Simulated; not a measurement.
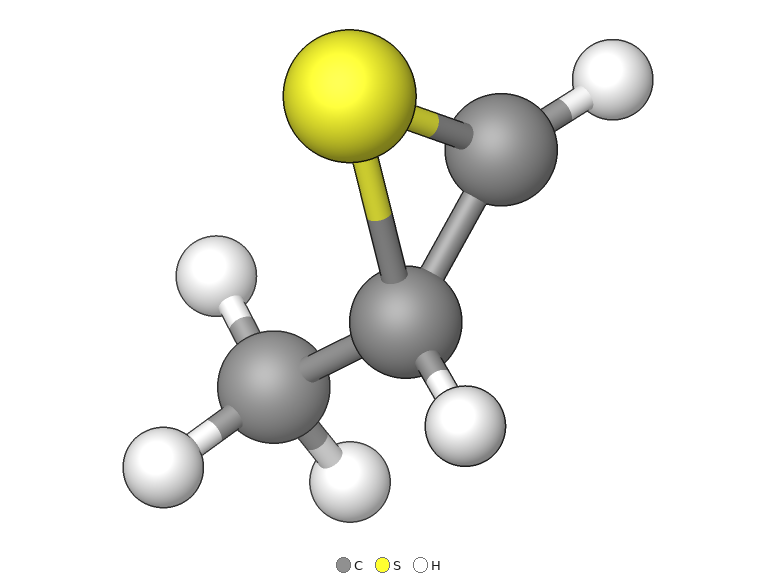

The picture shows a molecular structure as a ball-and-stick model. Every bond is drawn as one stick, whatever its order.

Charge +1, singlet. Computed geometry: PBE-D4/def2-SVP optimisation. No frequency run is at hand to confirm it as a minimum.

Identify the structure.

The species is C3H5S(+). This geometry has C1 symmetry. Coordination, clear cases only: 1 C tetrahedral.

The calculation behind this (9 atoms in its input) took 13 s of wall time on 2 threads of Intel Xeon 6975P-C. The host was shared, and the program was a development build.
